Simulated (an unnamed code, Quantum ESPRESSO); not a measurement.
# KNaICl (P4/mmm): third-order response

Aim: Raman and infrared lines of KNaICl (P4/mmm).

Calculated with Quantum ESPRESSO 8.0 development, patched; DFT LDA, scalar-relativistic, plane waves, PseudoDojo norm-conserving pseudopotentials.

### 1. Set-up

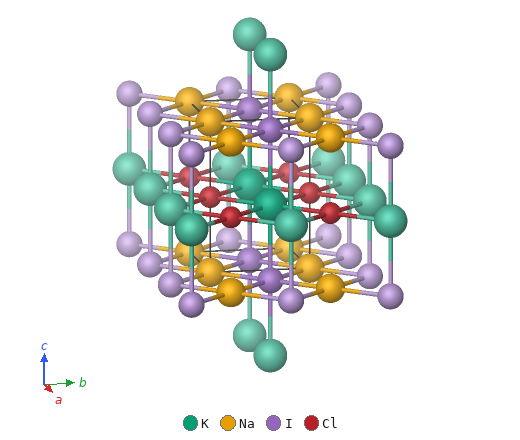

The starting structure, seen slightly off an axis (potassium teal, sodium orange, iodine purple, chlorine red). 2×1×1 cells are drawn. Some periodic images of atoms are drawn too.

### 2. A probe with smearing

A cheap run with smearing and empty bands tells whether the crystal has a gap, which decides between fixed occupations and smearing later on.

The input, probe.in:

```
&control
   calculation = 'scf'
   prefix = 'x'
   outdir = './tmp'
   pseudo_dir = './pseudo'
   tprnfor = .true.
   tstress = .true.
   verbosity = 'high'
/
&system
   ibrav = 6
   celldm(1) = 8.52342071
   celldm(3) = 1.51185349
   nat = 4
   ntyp = 4
   ecutwfc = 76.0
   occupations = 'smearing'
   smearing = 'gaussian'
   degauss = 0.01
/
&electrons
   conv_thr = 1.0d-07
   mixing_beta = 0.7
   electron_maxstep = 100
/
ATOMIC_SPECIES
 K      39.0983  K.upf
 Na     22.9898  Na.upf
 I     126.9045  I.upf
 Cl     35.4500  Cl.upf
ATOMIC_POSITIONS crystal
 K      0.500000000   0.500000000   0.500000000
 Na     0.000000000   0.000000000   0.000000000
 I      0.500000000   0.500000000   0.000000000
 Cl     0.000000000   0.000000000   0.500000000
K_POINTS automatic
 4 4 4 0 0 0
```

The run is started by

```sh
> OMP_NUM_THREADS=1 mpirun -n 8 pw.x -nk 8 -in probe.in > probe.out
```

Log:

```text
[banners, grids, parts of the stress and lines that vanish by symmetry left out]
Program PWSCF v.8.0dev
     bravais-lattice index     =            6
     lattice parameter (alat)  =       8.5234  a.u.
[...]
kinetic-energy cutoff     =      76.0000  Ry
     charge density cutoff     =     304.0000  Ry
     scf convergence threshold =      1.0E-07
[...]
Exchange-correlation= SLA-PW-NOGX-NOGC
                           (   1   4   0   0   0   0   0)
[...]
16 Sym. Ops., with inversion, found
[...]
(     0          1          0      )
                  (     0          0          1      )
[...]
(  0.0000000  1.0000000  0.0000000 )
                  (  0.0000000  0.0000000  1.0000000 )
[...]
(     0         -1          0      )
                  (     0          0          1      )
[...]
(     0          0         -1      )
[...]
( -1.0000000  0.0000000  0.0000000 )
                  (  0.0000000  0.0000000 -1.0000000 )
[...]
number of k points=    18  Gaussian smearing, width (Ry)=  0.0100
[...]
End of self-consistent calculation
[...]
the Fermi energy is     2.7137 ev
!    total energy              =    -210.35480029 Ry
[...]
convergence has been achieved in   7 iterations
[...]
atom    1 type  1   force =     0.00000000    0.00000000    0.00000000
     atom    2 type  2   force =     0.00000000    0.00000000    0.00000000
     atom    3 type  3   force =     0.00000000    0.00000000    0.00000000
     atom    4 type  4   force =     0.00000000    0.00000000    0.00000000
[...]
Total force =     0.000000     Total SCF correction =     0.000000
[...]
total   stress  (Ry/bohr**3)                   (kbar)     P=      -21.15
[...]
XML data file, charge density, pseudopotentials, collected wavefunctions

   JOB DONE.
```

It took 8.7 s on 8 MPI ranks of Arm Neoverse V2, shared host.

This step gave:

* volume per atom: 34.68 Å³
* pressure: -2.116 GPa
* gap on the k-mesh: 3.666 eV

A gap of 3.7 eV opens on this mesh, so the crystal is taken as an insulator; the start stands at -2.1 GPa.

### 3. Relaxing the cell and atoms

The harmonic expansion starts where the forces on the atoms vanish, and stress shifts the frequencies, so cell and atoms are relaxed with tight thresholds.

The input, relax.in:

```
&control
   calculation = 'vc-relax'
   prefix = 'x'
   outdir = './tmp'
   pseudo_dir = './pseudo'
   tprnfor = .true.
   tstress = .true.
   forc_conv_thr = 2.0d-05
   etot_conv_thr = 1.0d-07
   nstep = 40
/
&system
   ibrav = 6
   celldm(1) = 8.52342071
   celldm(3) = 1.51185349
   nat = 4
   ntyp = 4
   ecutwfc = 76.0
   occupations = 'fixed'
   nbnd = 18
/
&electrons
   conv_thr = 1.0d-11
   mixing_beta = 0.7
   electron_maxstep = 100
/
&ions
/
&cell
   press_conv_thr = 0.2
/
ATOMIC_SPECIES
 K      39.0983  K.upf
 Na     22.9898  Na.upf
 I     126.9045  I.upf
 Cl     35.4500  Cl.upf
ATOMIC_POSITIONS crystal
 K      0.500000000   0.500000000   0.500000000
 Na     0.000000000   0.000000000   0.000000000
 I      0.500000000   0.500000000   0.000000000
 Cl     0.000000000   0.000000000   0.500000000
K_POINTS automatic
 4 4 4 0 0 0
```

The run is started by

```sh
> OMP_NUM_THREADS=1 mpirun -n 8 pw.x -nk 8 -in relax.in > relax.out
```

Log:

```text
[banners, grids, parts of the stress and lines that vanish by symmetry left out]
[banner, memory and clock lines left out]
Program PWSCF v.8.0dev

[...]
kinetic-energy cutoff     =      76.0000  Ry
     charge density cutoff     =     304.0000  Ry
     scf convergence threshold =      1.0E-11
[...]
energy convergence thresh.=      1.0E-07
     force convergence thresh. =      2.0E-05
     press convergence thresh. =      2.0E-01
     Exchange-correlation= SLA-PW-NOGX-NOGC
                           (   1   4   0   0   0   0   0)
[...]
16 Sym. Ops., with inversion, found
[...]
number of k points=    18
[...]
c_bands: 1 eigenvalues not converged on the other pools
[...]
End of self-consistent calculation
[...]
highest occupied, lowest unoccupied level (ev):     0.7082    4.3740
!    total energy              =    -210.35480029 Ry
[...]
convergence has been achieved in  10 iterations
[...]
atom    1 type  1   force =     0.00000000    0.00000000    0.00000000
     atom    2 type  2   force =     0.00000000    0.00000000    0.00000000
     atom    3 type  3   force =     0.00000000    0.00000000    0.00000000
     atom    4 type  4   force =     0.00000000    0.00000000    0.00000000
     Total force =     0.000000     Total SCF correction =     0.000000
[...]
total   stress  (Ry/bohr**3)                   (kbar)     P=      -21.14
[...]
number of bfgs steps    =   0
[...]
CELL_PARAMETERS (alat=  8.52342071)
[...]
ATOMIC_POSITIONS (crystal)
K                0.5000000000        0.5000000000        0.5000000000
Na               0.0000000000        0.0000000000        0.0000000000
I                0.5000000000        0.5000000000        0.0000000000
Cl               0.0000000000        0.0000000000        0.5000000000
[...]
New effective cutoffs (rho, wfc):  306.05   76.57
[...]
End of self-consistent calculation
[...]
highest occupied, lowest unoccupied level (ev):     0.7850    4.4747
!    total energy              =    -210.35620981 Ry
[...]
convergence has been achieved in   6 iterations
[...]
atom    1 type  1   force =     0.00000000    0.00000000    0.00000000
     atom    2 type  2   force =     0.00000000    0.00000000    0.00000000
     atom    3 type  3   force =     0.00000000    0.00000000    0.00000000
     atom    4 type  4   force =     0.00000000    0.00000000    0.00000000
     Total force =     0.000000     Total SCF correction =     0.000000
[...]
total   stress  (Ry/bohr**3)                   (kbar)     P=      -19.82
[...]
number of bfgs steps    =   1
[...]
WARNING: bfgs curvature condition failed, Theta= 0.860
[...]
CELL_PARAMETERS (alat=  8.52342071)
[...]
ATOMIC_POSITIONS (crystal)
[...]
New effective cutoffs (rho, wfc):  309.57   77.46
[...]
End of self-consistent calculation
[...]
highest occupied, lowest unoccupied level (ev):     0.9034    4.6299
!    total energy              =    -210.35813659 Ry
[...]
convergence has been achieved in   8 iterations
[...]
atom    1 type  1   force =     0.00000000    0.00000000    0.00000000
     atom    2 type  2   force =     0.00000000    0.00000000    0.00000000
     atom    3 type  3   force =     0.00000000    0.00000000    0.00000000
     atom    4 type  4   force =     0.00000000    0.00000000    0.00000000
[...]
number of bfgs steps    =   9
[...]
highest occupied, lowest unoccupied level (ev):     1.7166    5.7012
!    total energy              =    -210.36416446 Ry
[...]
convergence has been achieved in   7 iterations
[...]
Total force =     0.000000     Total SCF correction =     0.000000
[...]
total   stress  (Ry/bohr**3)                   (kbar)     P=       -0.26
[...]
number of bfgs steps    =  10
[...]
highest occupied, lowest unoccupied level (ev):     1.7276    5.7165
!    total energy              =    -210.36417940 Ry
[...]
convergence has been achieved in   8 iterations
[...]
Total force =     0.000000     Total SCF correction =     0.000000
[...]
total   stress  (Ry/bohr**3)                   (kbar)     P=       -0.05
[...]
number of bfgs steps    =  11
[...]
New effective cutoffs (rho, wfc):  334.31   83.76
[...]
highest occupied, lowest unoccupied level (ev):     1.7299    5.7197
!    total energy              =    -210.36417981 Ry
[...]
convergence has been achieved in   6 iterations
[...]
Total force =     0.000000     Total SCF correction =     0.000000
[...]
total   stress  (Ry/bohr**3)                   (kbar)     P=        0.00
[...]
number of bfgs steps    =  12
[...]
small trust_radius: resetting bfgs history
[...]
CELL_PARAMETERS (alat=  8.52342071)
[...]
ATOMIC_POSITIONS (crystal)
[...]
New effective cutoffs (rho, wfc):  334.31   83.75
[...]
End of self-consistent calculation
[...]
highest occupied, lowest unoccupied level (ev):     1.7299    5.7197
!    total energy              =    -210.36417981 Ry
[...]
convergence has been achieved in   2 iterations
[...]
atom    1 type  1   force =     0.00000000    0.00000000    0.00000000
     atom    2 type  2   force =     0.00000000    0.00000000    0.00000000
     atom    3 type  3   force =     0.00000000    0.00000000    0.00000000
     atom    4 type  4   force =     0.00000000    0.00000000    0.00000000
     Total force =     0.000000     Total SCF correction =     0.000000
[...]
total   stress  (Ry/bohr**3)                   (kbar)     P=        0.00
[...]
bfgs converged in  14 scf cycles and  13 bfgs steps
[...]
End of BFGS Geometry Optimization
     Final enthalpy           =    -210.3641798123 Ry
     File ./tmp/x.bfgs deleted, as requested
[...]
CELL_PARAMETERS (alat=  8.52342071)
[...]
ATOMIC_POSITIONS (crystal)
[...]
I                0.5000000000        0.5000000000        0.0000000000
Cl               0.0000000000        0.0000000000        0.5000000000
[...]
Final scf calculation at the relaxed structure.
[...]
kinetic-energy cutoff     =      76.0000  Ry
     charge density cutoff     =     304.0000  Ry
     scf convergence threshold =      1.0E-13
[...]
press convergence thresh. =      2.0E-01
     Exchange-correlation= SLA-PW-NOGX-NOGC
                           (   1   4   0   0   0   0   0)
[...]
16 Sym. Ops., with inversion, found
[...]
number of k points=    18
[...]
c_bands: 1 eigenvalues not converged on the other pools
[...]
End of self-consistent calculation
[...]
highest occupied, lowest unoccupied level (ev):     1.7299    5.7196
!    total energy              =    -210.36385823 Ry
[...]
convergence has been achieved in  10 iterations
[...]
atom    1 type  1   force =     0.00000000    0.00000000    0.00000000
     atom    2 type  2   force =     0.00000000    0.00000000    0.00000000
     atom    3 type  3   force =     0.00000000    0.00000000    0.00000000
     atom    4 type  4   force =     0.00000000    0.00000000    0.00000000
     Total force =     0.000000     Total SCF correction =     0.000000
[...]
total   stress  (Ry/bohr**3)                   (kbar)     P=       -1.04
[...]
XML data file, charge density, pseudopotentials, collected wavefunctions
```

Run time: 93 s. Hardware: 8 MPI ranks; 12 min of CPU time.

Step by step:

| step | energy less that of the first step (eV) | largest force (eV/Å) | pressure (GPa) | volume (Å³) |
| --- | --- | --- | --- | --- |
| 1 | 0.0000 | 0.0000 | -2.11 | 138.73 |
| 2 | -0.0192 | 0.0000 | -1.98 | 137.23 |
| 3 | -0.0454 | 0.0000 | -1.77 | 135.01 |
| 4 | -0.0786 | 0.0000 | -1.42 | 131.70 |
| 5 | -0.1129 | 0.0000 | -0.81 | 126.80 |
| 6 | -0.1259 | 0.0000 | 0.12 | 120.97 |
| 7 | -0.1264 | 0.0000 | -0.02 | 121.73 |
| 8 | -0.1266 | 0.0000 | -0.04 | 121.82 |
| 9 | -0.1268 | 0.0000 | -0.04 | 121.81 |
| 10 | -0.1271 | 0.0000 | -0.04 | 121.75 |
| 11 | -0.1274 | 0.0000 | -0.03 | 121.63 |
| 12 | -0.1276 | 0.0000 | -0.01 | 121.43 |
| 13 | -0.1276 | 0.0000 | 0.00 | 121.39 |
| 14 | -0.1276 | 0.0000 | 0.00 | 121.39 |
| 15 | -0.1232 | 0.0000 | -0.10 | 121.39 |

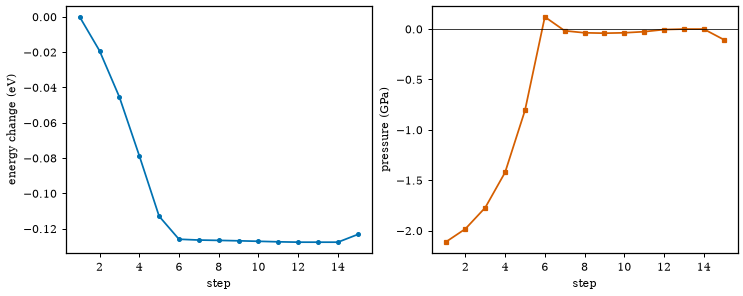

Energy and pressure along the relaxation.

| conventional cell, symmetrised | before | after | change |
| --- | --- | --- | --- |
| a (Å) | 4.510 | 4.323 | -4.1 % |
| b (Å) | 4.510 | 4.323 | -4.1 % |
| c (Å) | 6.819 | 6.495 | -4.8 % |
| volume (Å³/atom) | 34.68 | 30.35 | -12.5 % |

Final coordinates:

```cif
data_structure
_symmetry_space_group_name_H-M 'P 1'
_symmetry_Int_Tables_number 1
_cell_length_a 4.3232
_cell_length_b 4.3232
_cell_length_c 6.4948
_cell_angle_alpha 90.000
_cell_angle_beta 90.000
_cell_angle_gamma 90.000
_cell_volume 121.39
loop_
_atom_site_label
_atom_site_type_symbol
_atom_site_fract_x
_atom_site_fract_y
_atom_site_fract_z
_atom_site_occupancy
K1 K 0.50000 0.50000 0.50000 1
Na2 Na 0.00000 0.00000 0.00000 1
I3 I 0.50000 0.50000 0.00000 1
Cl4 Cl 0.00000 0.00000 0.50000 1
```

The last row of the table of steps is pw.x's closing run on a basis chosen anew for the final cell, so its energy can jump.

This step gave:

```
volume per atom   : 30.35 Å³
pressure          : -0.1040 GPa
gap on the k-mesh : 3.990 eV
```

The volume changes by -12.5 % from the cell with which this run began.

### 4. Ground state

Perturbation theory inherits every error of the wavefunctions, so the threshold is set near the limit of the arithmetic. With a gap, occupations are fixed, which also allows the response to an electric field.

The input, scf.in:

```
&control
   calculation = 'scf'
   prefix = 'x'
   outdir = './tmp'
   pseudo_dir = './pseudo'
   tprnfor = .true.
   tstress = .true.
/
&system
   ibrav = 6
   celldm(1) = 8.16974958
   celldm(3) = 1.50228818
   nat = 4
   ntyp = 4
   ecutwfc = 76.0
   occupations = 'fixed'
   nbnd = 18
/
&electrons
   conv_thr = 1.0d-12
   mixing_beta = 0.7
   electron_maxstep = 100
/
ATOMIC_SPECIES
 K      39.0983  K.upf
 Na     22.9898  Na.upf
 I     126.9045  I.upf
 Cl     35.4500  Cl.upf
ATOMIC_POSITIONS crystal
 K      0.500000000   0.500000000   0.500000000
 Na     0.000000000   0.000000000   0.000000000
 I      0.500000000   0.500000000   0.000000000
 Cl     0.000000000   0.000000000   0.500000000
K_POINTS automatic
 4 4 4 0 0 0
```

The run is started by

```sh
> OMP_NUM_THREADS=1 mpirun -n 8 pw.x -nk 8 -in scf.in > scf.out
```

Log:

```text
[banners, grids, parts of the stress and lines that vanish by symmetry left out]
[banner, memory and clock lines left out]
Program PWSCF v.8.0dev

[...]
kinetic-energy cutoff     =      76.0000  Ry
     charge density cutoff     =     304.0000  Ry
     scf convergence threshold =      1.0E-12
[...]
Exchange-correlation= SLA-PW-NOGX-NOGC
                           (   1   4   0   0   0   0   0)
[...]
16 Sym. Ops., with inversion, found
[...]
number of k points=    18
[...]
c_bands: 1 eigenvalues not converged on the other pools
[...]
End of self-consistent calculation
[...]
highest occupied, lowest unoccupied level (ev):     1.7299    5.7196
!    total energy              =    -210.36385823 Ry
[...]
convergence has been achieved in  10 iterations
[...]
atom    1 type  1   force =     0.00000000    0.00000000    0.00000000
     atom    2 type  2   force =     0.00000000    0.00000000    0.00000000
     atom    3 type  3   force =     0.00000000    0.00000000    0.00000000
     atom    4 type  4   force =     0.00000000    0.00000000    0.00000000
     Total force =     0.000000     Total SCF correction =     0.000000
[...]
total   stress  (Ry/bohr**3)                   (kbar)     P=       -1.04
[...]
XML data file, charge density, pseudopotentials, collected wavefunctions
```

Run time: 9.5 s. Hardware: 8 MPI ranks.

The cell stands at -0.10 GPa, close enough for phonons.

(Continued in part 2 of 3.)

[Host names and launcher messages were left out of these logs when they were recorded.]

[Logs are printed without paths, hosts, clocks, repeated set-up lines and the standing remarks that a program may print on its own settings, such as how far it seeks lower states.]

[Hosts, paths, dates, database ids (printed as entryN), source tags and the programs' standing remarks are cut or masked in the printed files.]
